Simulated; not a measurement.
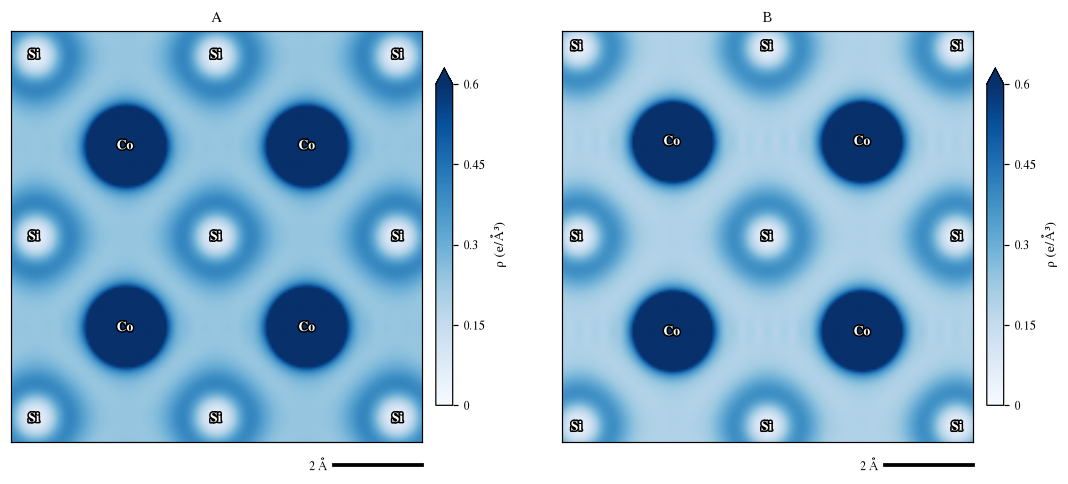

CoSi$_{3}$. The valence electron density of two cells that differ in size, on the (101) plane of each (indices in the axes of the calculation cell), at one length scale and on one colour scale: B has 14.1 Å³ an atom and A 12.3.

Level of theory: DFT PBE, scalar-relativistic, plane waves, PAW.

The density is the valence pseudo-density of a PAW calculation; it isn't the true density close to the nuclei.

> What changes from the larger cell to the smaller?

From the larger cell to the smaller, one Co–Si contact goes from 3.04 to 2.91 Å, and the density at its midpoint from 0.19 to 0.24 e/Å³; the pressure goes from −10 to 6 GPa.

Run times: of two timed runs behind this (PBE single point), the shorter needed 9.3 s of wall time and the longer 12 s, on one thread of Intel Xeon 6975P-C (Granite Rapids). Shared hosts; development build.
